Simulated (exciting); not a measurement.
# Electron–core-hole interaction in the Lu L₃ spectrum of LuBrO, part 2 of 3

Wanted: the near-edge spectrum and the bound core excitons at the Lu L₃ edge of LuBrO.

exciting sodium; X-ray absorption, core-level Bethe-Salpeter equation, exchange and statically screened direct term, Tamm-Dancoff, all-electron LAPW+lo LDA.

So far. Step 3 (A richer basis for the empty states): Against the first ground state the total energy moves by -11 meV an atom and the gap by 0.00 eV.

## Step 4: Screening, kernels and BSE for Lu atom 1

The absorber has 4 O at 2.18 Å (4-fold, site symmetry 4mm).

File input.xml:

```
<input>
  <title>LuBrO</title>
  <structure speciespath="." autormt="false" epslat="1.0e-5">
    <crystal>
      <basevect>7.1140629675 0.0000000000 0.0000000000</basevect>
      <basevect>0.0000000000 7.1140629675 0.0000000000</basevect>
      <basevect>0.0000000000 0.0000000000 15.7867720422</basevect>
    </crystal>
    <species speciesfile="Lu.xml" rmt="2.240">
      <atom coord="0.5000000000 0.0000000000 0.6327600000"/>
      <atom coord="0.0000000000 0.5000000000 0.3672400000"/>
    </species>
    <species speciesfile="Br.xml" rmt="2.300">
      <atom coord="0.0000000000 0.5000000000 0.8282000000"/>
      <atom coord="0.5000000000 0.0000000000 0.1718000000"/>
    </species>
    <species speciesfile="O.xml" rmt="1.765">
      <atom coord="0.5000000000 0.5000000000 0.5000000000"/>
      <atom coord="0.0000000000 0.0000000000 0.5000000000"/>
    </species>
  </structure>
  <groundstate do="skip" xctype="LDA_PW" ngridk="4 4 2" rgkmax="7" gmaxvr="14" nempty="8" swidth="0.001" maxscl="100" epsengy="1e-5"/>
  <xs xstype="BSE" ngridk="3 3 2" ngridq="3 3 2" vkloff="0.097 0.273 0.493" rgkmax="7" nempty="54" gqmax="3" lmaxapwwf="5" lmaxemat="3" broad="0.08599" tevout="true">
    <energywindow intv="335.152 336.769" points="439"/>
    <screening screentype="full" nempty="83"/>
    <BSE xas="true" xasspecies="1" xasatom="1" xasedge="L3" bsetype="singlet" nstlxas="1 50"/>
    <qpointset>
      <qpoint>0 0 0</qpoint>
    </qpointset>
    <plan>
      <doonly task="xsgeneigvec"/>
      <doonly task="writepmatxs"/>
      <doonly task="scrgeneigvec"/>
      <doonly task="scrwritepmat"/>
      <doonly task="screen"/>
      <doonly task="scrcoulint"/>
    </plan>
  </xs>
</input>
```

File input.xml for the exchange start (cutoff and plan only):

```
  gqmax="2"
  <plan>
    <doonly task="exccoulint"/>
  </plan>
```

File input.xml for the last start (plan only):

```
  <plan>
    <doonly task="bse"/>
  </plan>
```

Run with:

```bash
$ OMP_NUM_THREADS=1 mpirun -n 2 exciting
$ OMP_NUM_THREADS=1 mpirun -n 2 exciting
$ OMP_NUM_THREADS=2 exciting
```

Numbers of over 12 decimals in the logs are rounded to 6 here.

Log:

```text
| EXCITING SODIUM started for task xsgeneigvec ( 301)                          =
One-shot GS runs for BSE calculations
One-shot GS runs for k+qmt/2 grids
Info(xsgeneigvec): Generating eigenvectors for Q-point      1
Info(xsgeneigvec): Generation of eigenvectors finished
| EXCITING SODIUM started for task writepmatxs ( 320)                          =
Info(writepmatxs): Momentum matrix elements finished
| EXCITING SODIUM started for task scrgeneigvec ( 401)                         =
One-shot GS runs for BSE calculations
One-shot GS runs for k+qmt/2 grids
Info(xsgeneigvec): Generating eigenvectors for Q-point      1
Using screening GS parameters.
Info(xsgeneigvec): Generation of eigenvectors finished
| EXCITING SODIUM started for task scrwritepmat ( 420)                         =
Info(writepmatxs): Momentum matrix elements finished
Info(scrwritepmat): Momentum matrix elements for screening finished
| EXCITING SODIUM started for task screen ( 430)                               =
Info(screenlauncher): Calculating screening for unshifted q-grid.
Info(screenlauncher): Number of q points:       6
Info(screenlauncher): lowest (partially)  unoccupied state:     49
Info(screenlauncher): highest (partially) occupied state  :     48
Info(screenlauncher): number of occupied states considered:   48
Info(screenlauncher): number of unoccupied states considered:   84
Info(screenlauncher): Starting loop over q-points
Info(screenlauncher): Screening for unshifted q-grid finished
Info(screenlauncher): Screening finished
| EXCITING SODIUM started for task scrcoulint ( 440)                           =
Info(scrcoulintlauncher): Setting up screened Coulomb interaction matrix W.
Info(scrcoulintlauncher): Using momentum transfer vectors from list :   1 to  1
Info(scrcoulintlauncher): Calculating screened Coulomb interaction matrix W
Info(scrcoulintlauncher): Momentum transfer list index: iqmt=  1
Info(scrcoulintlauncher): Momentum transfer: vqmtl=   0.000   0.000   0.000
Info(scrcoulintlauncher): Calculating RR block of W
Info(scrcoulint): Inspecting occupations...
Info(setranges_modxs): Number of non-reduced k-points:       18
Info(setranges_modxs): Number of states considered:      103
Info(setranges_modxs): Number of (partially) occupied states:       46
Info(setranges_modxs): Highest (partially) occupied states:       48
Info(setranges_modxs): Number of (partially) unoccupied states:       55
Info(setranges_modxs): Lowest (partially) unoccupied states:       49
Info(scrcoulint): Selecting transitions...
Info(select_transitions): Inspecting transitions in the  band interval:
  lowest occupied state:   7
  highest occupied state:  10
  lowest unoccupied state:  49
  highest unoccupied state:  98
  Opening gap with a scissor of:      0.000/H      0.000/eV
Info(select_transitions): Number of participating transitions:    3600
Info(scrcoulint): Size of file SCCLI will be about     0.101924 GB
Info(scrcoulint): Using q-grid
Info(scrcoulint): Number of reduced q-points:      6
Info(scrcoulint): Number of non-reduced q-points:     18
Info(scrcoulint): Calculating W(G1,G2,qr) fourier coefficients
Info(scrcoulint): Calculating W matrix elements
Info(scrcoulintlauncher): Screened coulomb interaction finished for iqmt=   1
| EXCITING SODIUM started for task exccoulint ( 441)                           =
Info(exccoulintlauncher): Setting up exchange interaction matrix V.
Info(exccoulintlauncher): Using momentum transfer vectors from list :   1 to  1
Info(exccoulintlauncher):Calculating exchange interaction matrix V
Info(exccoulintlauncher): Momentum transfer list index: iqmt=  1
Info(exccoulintlauncher): Momentum transfer: vqmtl=   0.000   0.000   0.000
Info(exccoulintlauncher): Calculating RR block of V
Info(exccoulint): Inspecting occupations...
Info(setranges_modxs): Number of non-reduced k-points:       18
Info(setranges_modxs): Number of states considered:      103
Info(setranges_modxs): Number of (partially) occupied states:       46
Info(setranges_modxs): Highest (partially) occupied states:       48
Info(setranges_modxs): Number of (partially) unoccupied states:       55
Info(setranges_modxs): Lowest (partially) unoccupied states:       49
Info(exccoulint): Selecting transitions...
Info(select_transitions): Inspecting transitions in the  band interval:
  lowest occupied state:   7
  highest occupied state:  10
  lowest unoccupied state:  49
  highest unoccupied state:  98
  Opening gap with a scissor of:      0.000/H      0.000/eV
Info(select_transitions): Number of participating transitions:    3600
Info(exccoulint): Size of file EXCLI will be about     0.101924 GB
Info(exccoulint): Generating plane wave matrix elements for momentum transfer iqmt=   1
  Timing (in seconds)	   :    1090.128
Info(exccoulint): Generating V matrix elements
Info(exccoulint): Zeroing Coulomb potential at G+qmt index:  1
Info(exccoulintlauncher): Exchange interaction finished for iqmt=   1
| EXCITING SODIUM started for task bse ( 445)                                  =
Info(bselauncher): Init time:    2.389276
Info(bselauncher): Setting up and diagonalizing BSE Hamiltonian.
Info(bselauncher): Using momentum transfer vectors from list :   1 to  1
Info(bselauncher): Distributing qmt-points over   1 processes.
Info(bselauncher): BSE type: singlet
Info(bselauncher): Momentum transfer list index: iqmt=  1
Info(bselauncher): Momentum transfer: vqmtl=   0.000   0.000   0.000
Info(bse): Inspecting occupations...
Info(setranges_modxs): Number of non-reduced k-points:       18
Info(setranges_modxs): Number of states considered:      103
Info(setranges_modxs): Number of (partially) occupied states:       46
Info(setranges_modxs): Highest (partially) occupied states:       48
Info(setranges_modxs): Number of (partially) unoccupied states:       55
Info(setranges_modxs): Lowest (partially) unoccupied states:       49
Info(select_transitions): Inspecting transitions in the  band interval:
  lowest occupied state:   7
  highest occupied state:  10
  lowest unoccupied state:  49
  highest unoccupied state:  98
  Opening gap with a scissor of:      0.000/H      0.000/eV
Info(select_transitions): Number of participating transitions:    3600
Info(bse): Selecting transitions...
Info(bse):bsegap (eV):  9132.233818
Info(bse): Assembling BSE matrix
  RR/RA blocks of global BSE-Hamiltonian:
  Size of the Hamiltonian:    3600
  Number of k-points:      18
  Distributing matrix to   1 processes
  Local matrix shape   3600 x  3600
Info(bse): max local RAM needed for BSE matrices ~     0.193119 GB
Info(setup_bse_block): Setting up RR part of hamiltonian
Info(setup_bse_block): Singlet spin state
Info(bse): Diagonalizing RR Hamiltonian (TDA)
Info(bse): Invoking Lapack routine ZHEEVR
      3600 eigen solutions found in the interval:
         i1=       1 i2=    3600
Info(bse): Writing excition energies and oscillator strengths to text file.
Info(makespectrum_dist): Making spectrum using formula for coupling with time reversed AR basis.
Info(makespectrum_dist): Using formalism for vanishing momentum transfer.
Info(writederived): Writing quantities derived from the macroscopic dielectric function.
Info(bselauncher): Spectrum finished for iqmt=  1
Info(bselauncher): All done for BSE type singlet
```

The job ended after 28 min (2 MPI ranks of Arm Neoverse V1, shared host).

Wall time by task: xsgeneigvec 25 s, writepmatxs 16 s, scrgeneigvec 20 s, scrwritepmat 8.3 s, screen 3.7 min, scrcoulint 4.3 min, exccoulint 18 min, bse 46 s.

The Lu L₃ spectrum of Lu atom 1 (energy from the Kohn–Sham onset, core level to the lowest empty state found on the meshes used, 9131.94 eV; the ground-state mesh sets it, and the shifted mesh has its lowest transition 0.30 eV above it; Im ε scaled to the maximum of the singlet run; cut below the end of the band set):

```tsv
E (eV)	isotropic	ε ⊥ c	ε ∥ c
-11.0	0.06	0.06	0.07
-10.0	0.08	0.08	0.08
-9.0	0.10	0.09	0.10
-8.0	0.12	0.12	0.12
-7.0	0.16	0.15	0.16
-6.0	0.21	0.21	0.22
-5.0	0.29	0.29	0.31
-4.0	0.43	0.42	0.46
-3.0	0.64	0.62	0.67
-2.0	0.87	0.86	0.88
-1.0	1.00	1.01	0.98
0.0	0.94	0.96	0.90
1.0	0.78	0.80	0.74
2.0	0.63	0.64	0.59
3.0	0.50	0.51	0.48
4.0	0.41	0.42	0.40
5.0	0.36	0.36	0.36
6.0	0.34	0.33	0.35
7.0	0.33	0.32	0.35
8.0	0.31	0.30	0.34
9.0	0.29	0.28	0.30
10.0	0.26	0.26	0.27
11.0	0.24	0.24	0.24
12.0	0.23	0.23	0.23
13.0	0.23	0.23	0.23
14.0	0.23	0.23	0.23
15.0	0.23	0.24	0.22
16.0	0.23	0.23	0.22
17.0	0.22	0.22	0.21
18.0	0.20	0.20	0.19
19.0	0.18	0.18	0.17
20.0	0.16	0.16	0.16
```

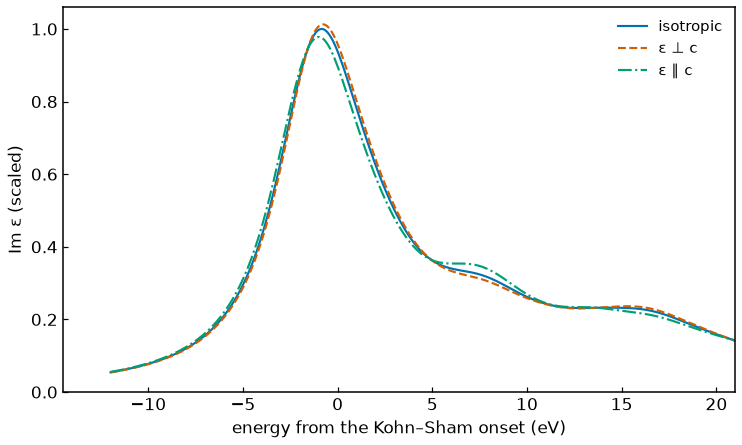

The Lu L₃ edge of Lu atom 1.

Maxima (height): -0.9 eV (1.00).

The Hamiltonian has 3600 rows. The lowest groups of eigenvalues and the brightest ones, on the scale above (the program counts from the shifted mesh's onset, 0.30 eV higher). Core spinors bring spin-forbidden partners, so dark means forbidden by spin or by symmetry, and the shifted mesh splits states that symmetry would keep together:

```tsv
energy (eV)	states within 10 meV	relative strength
-2.129	4	0.56
-1.320	4	0.65
-0.935	8	1.00
-0.493	4	0.023
-0.207	4	0.012
-0.125	4	0.43
0.008	4	0.047
1.129	8	0.039
1.148	4	0.066
```

## Step 5: Independent particles

Edit input.xml of step 4 so:

```diff
@@ -25,3 +25,3 @@
     <screening screentype="full" nempty="83"/>
-    <BSE xas="true" xasspecies="1" xasatom="1" xasedge="L3" bsetype="singlet" nstlxas="1 50"/>
+    <BSE xas="true" xasspecies="1" xasatom="1" xasedge="L3" bsetype="IP" nstlxas="1 50"/>
     <qpointset>
@@ -30,8 +30,3 @@
     <plan>
-      <doonly task="xsgeneigvec"/>
-      <doonly task="writepmatxs"/>
-      <doonly task="scrgeneigvec"/>
-      <doonly task="scrwritepmat"/>
-      <doonly task="screen"/>
-      <doonly task="scrcoulint"/>
+      <doonly task="bse"/>
     </plan>
```

Run with:

```bash
$ OMP_NUM_THREADS=2 exciting
```

Log:

```text
| EXCITING SODIUM started for task bse ( 445)                                  =
Info(bselauncher): Init time:    2.383918
Info(bselauncher): Setting up and diagonalizing BSE Hamiltonian.
Info(bselauncher): Using momentum transfer vectors from list :   1 to  1
Info(bselauncher): Distributing qmt-points over   1 processes.
Info(bselauncher): BSE type: IP
Info(bselauncher): Momentum transfer list index: iqmt=  1
Info(bselauncher): Momentum transfer: vqmtl=   0.000   0.000   0.000
Info(bse): Inspecting occupations...
Info(setranges_modxs): Number of non-reduced k-points:       18
[...]
highest unoccupied state:  98
  Opening gap with a scissor of:      0.000/H      0.000/eV
Info(select_transitions): Number of participating transitions:    3600
Info(bse): Selecting transitions...
Info(bse):bsegap (eV):  9132.233818
Info(bse): IP requested, nothing much to do
Info(bse): Writing excition energies and oscillator strengths to text file.
Info(makespectrum_dist): Making spectrum using formula for coupling with time reversed AR basis.
Info(makespectrum_dist): Using formalism for vanishing momentum transfer.
Info(writederived): Writing quantities derived from the macroscopic dielectric function.
Info(bselauncher): Spectrum finished for iqmt=  1
Info(bselauncher): All done for BSE type IP
```

Wall time 3 s (2 threads).

Maxima (height): 3.5 eV (0.79). The spectrum differs from the singlet run by 65 % r.m.s. Moving the earlier curve by +4.4 eV leaves 17 %. The highest maximum lies at 3.5 eV (0.79), against -0.9 eV (1.00).

## Step 6: Exchange alone

Edit input.xml of step 5 so:

```diff
@@ -25,3 +25,3 @@
     <screening screentype="full" nempty="83"/>
-    <BSE xas="true" xasspecies="1" xasatom="1" xasedge="L3" bsetype="IP" nstlxas="1 50"/>
+    <BSE xas="true" xasspecies="1" xasatom="1" xasedge="L3" bsetype="RPA" nstlxas="1 50"/>
     <qpointset>
```

Run with:

```bash
$ OMP_NUM_THREADS=2 exciting
```

Log:

```text
| EXCITING SODIUM started for task bse ( 445)                                  =
Info(bselauncher): Init time:    2.388166
Info(bselauncher): Setting up and diagonalizing BSE Hamiltonian.
Info(bselauncher): Using momentum transfer vectors from list :   1 to  1
Info(bselauncher): Distributing qmt-points over   1 processes.
Info(bselauncher): BSE type: RPA
Info(bselauncher): Momentum transfer list index: iqmt=  1
Info(bselauncher): Momentum transfer: vqmtl=   0.000   0.000   0.000
Info(bse): Inspecting occupations...
Info(setranges_modxs): Number of non-reduced k-points:       18
[...]
Info(setup_bse_block): Setting up RR part of hamiltonian
Info(setup_bse_block): Using RPA approximation
Info(bse): Diagonalizing RR Hamiltonian (TDA)
Info(bse): Invoking Lapack routine ZHEEVR
      3600 eigen solutions found in the interval:
         i1=       1 i2=    3600
Info(bse): Writing excition energies and oscillator strengths to text file.
Info(makespectrum_dist): Making spectrum using formula for coupling with time reversed AR basis.
Info(makespectrum_dist): Using formalism for vanishing momentum transfer.
Info(writederived): Writing quantities derived from the macroscopic dielectric function.
Info(bselauncher): Spectrum finished for iqmt=  1
Info(bselauncher): All done for BSE type RPA
```

Run time: 46 s. Hardware: 2 threads.

Maxima (height): 3.5 eV (0.79). The spectrum is that of the independent-particle run within 1 %.

## Step 7: Broadening

Changed against the first singlet run: half width (eV) from 2.34 to 0.58.

Edit input.xml of step 6 so:

```diff
@@ -22,6 +22,6 @@
   <groundstate do="skip" xctype="LDA_PW" ngridk="4 4 2" rgkmax="7" gmaxvr="14" nempty="8" swidth="0.001" maxscl="100" epsengy="1e-5"/>
-  <xs xstype="BSE" ngridk="3 3 2" ngridq="3 3 2" vkloff="0.097 0.273 0.493" rgkmax="7" nempty="54" gqmax="3" lmaxapwwf="5" lmaxemat="3" broad="0.08599" tevout="true">
+  <xs xstype="BSE" ngridk="3 3 2" ngridq="3 3 2" vkloff="0.097 0.273 0.493" rgkmax="7" nempty="54" gqmax="3" lmaxapwwf="5" lmaxemat="3" broad="0.02131" tevout="true">
     <energywindow intv="335.152 336.769" points="439"/>
     <screening screentype="full" nempty="83"/>
-    <BSE xas="true" xasspecies="1" xasatom="1" xasedge="L3" bsetype="RPA" nstlxas="1 50"/>
+    <BSE xas="true" xasspecies="1" xasatom="1" xasedge="L3" bsetype="singlet" nstlxas="1 50"/>
     <qpointset>
```

Run with:

```bash
$ OMP_NUM_THREADS=2 exciting
```

Log:

```text
| EXCITING SODIUM started for task bse ( 445)                                  =
Info(bselauncher): Init time:    2.388517
Info(bselauncher): Setting up and diagonalizing BSE Hamiltonian.
Info(bselauncher): Using momentum transfer vectors from list :   1 to  1
Info(bselauncher): Distributing qmt-points over   1 processes.
Info(bselauncher): BSE type: singlet
Info(bselauncher): Momentum transfer list index: iqmt=  1
Info(bselauncher): Momentum transfer: vqmtl=   0.000   0.000   0.000
Info(bse): Inspecting occupations...
[...]
Info(setup_bse_block): Setting up RR part of hamiltonian
Info(setup_bse_block): Singlet spin state
Info(bse): Diagonalizing RR Hamiltonian (TDA)
Info(bse): Invoking Lapack routine ZHEEVR
      3600 eigen solutions found in the interval:
         i1=       1 i2=    3600
Info(bse): Writing excition energies and oscillator strengths to text file.
Info(makespectrum_dist): Making spectrum using formula for coupling with time reversed AR basis.
Info(makespectrum_dist): Using formalism for vanishing momentum transfer.
Info(writederived): Writing quantities derived from the macroscopic dielectric function.
Info(bselauncher): Spectrum finished for iqmt=  1
Info(bselauncher): All done for BSE type singlet
```

Wall time 46 s (2 threads).

Against the singlet run the r.m.s. difference is 66 %. The highest maximum lies at -1.1 eV (2.44), against -0.9 eV (1.00). Only the width of each line changes; the area stays. A table step wider than the lines misses their tops.

```tsv
E (eV)	first run	this run
-11.0	0.06	0.02
-10.0	0.08	0.02
-9.0	0.10	0.03
-8.0	0.12	0.03
-7.0	0.16	0.04
-6.0	0.21	0.06
-5.0	0.29	0.10
-4.0	0.43	0.18
-3.0	0.64	0.47
-2.0	0.87	1.48
-1.0	1.00	2.43
0.0	0.94	1.49
1.0	0.78	0.86
2.0	0.63	0.59
3.0	0.50	0.42
4.0	0.41	0.26
5.0	0.36	0.24
6.0	0.34	0.28
7.0	0.33	0.37
8.0	0.31	0.37
9.0	0.29	0.28
10.0	0.26	0.22
11.0	0.24	0.21
12.0	0.23	0.18
13.0	0.23	0.23
14.0	0.23	0.24
15.0	0.23	0.25
16.0	0.23	0.27
17.0	0.22	0.28
18.0	0.20	0.21
19.0	0.18	0.19
20.0	0.16	0.15
```

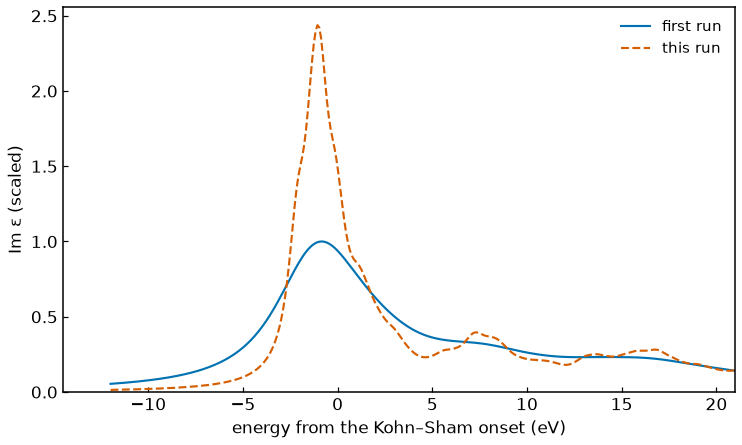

This run beside the first singlet run.

(Part 2 of 3 ends here.)

[Banner, clock and machine lines of the logs are left out without a mark of their own.]

[Logs are printed without paths, hosts, clocks, repeated set-up lines and the standing remarks that a program may print on its own settings, such as how far it seeks lower states.]

[Hosts, paths, dates, database ids (printed as entryN), source tags and the programs' standing remarks are cut or masked in the printed files.]
